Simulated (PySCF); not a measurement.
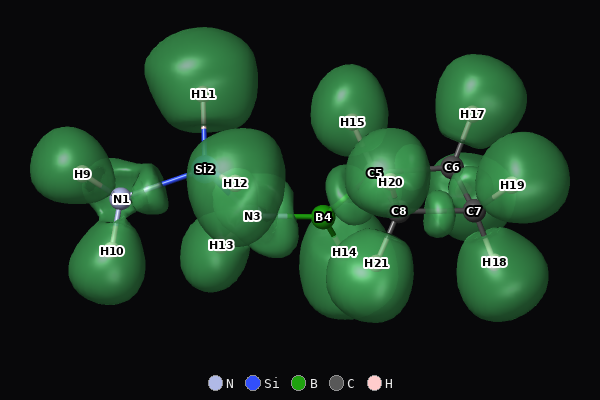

Figure 1: C4H13BN2Si (SMILES N[SiH2]NBC1CCC1). Isosurface of the electron localisation function at 0.8 (green), seen from one side. Only the valence region is drawn (cores and ρ < 0.01 e/Å³ removed).

Geometry: GFN2-xTB.

Computed with PBE0/pcSseg-1, SCF density, gas phase, non-relativistic (PySCF 2.14.0).

```xyz
21

N     3.9284    0.2149    0.0440
Si    2.3596    0.0305    0.7396
N     1.3873   -0.4339   -0.6297
B     0.0169   -0.6751   -0.7249
C    -0.8979   -0.4713    0.5525
C    -2.3740   -0.9227    0.4764
C    -2.8343    0.5387    0.5602
C    -1.3813    0.9910    0.7535
H     4.7022    0.3485    0.6727
H     4.0360    0.8259   -0.7506
H     2.4872   -1.0558    1.7127
H     1.7839    1.2402    1.3436
H     1.9279   -0.5739   -1.4713
H    -0.4364   -0.9905   -1.7639
H    -0.3969   -0.8472    1.4475
H    -2.6448   -1.4332   -0.4463
H    -2.6953   -1.5345    1.3183
H    -3.2863    0.9080   -0.3586
H    -3.5012    0.7661    1.3909
H    -1.1702    1.3942    1.7424
H    -1.0198    1.6972    0.0075
```

> Identify the bonds, lone pairs and shells in this picture.

The surface consists of one region between bonded B–C atoms (shared pairs), four regions between bonded C–C atoms (shared pairs), eleven regions around hydrogen nuclei, one region on N in which the atom's valence shell and bonds are merged and one joined region spread over several atoms (H, N), in which their bonds and any lone pairs are merged.

Values along some short contacts:
B–N (1.39 Å): the ELF peaks at about 0.95 between the atoms, as expected for a short, strongly polar bond. C–C (1.53 Å): the ELF peaks at about 0.95 between the atoms (a covalent bond).

Cost: the PBE0/pcSseg-1 NMR shielding run behind this (21 atoms in its input) needed 52 s (wall time) on one thread of Arm Neoverse V1, with a peak memory of 0.92 GiB. The host was shared with other jobs.
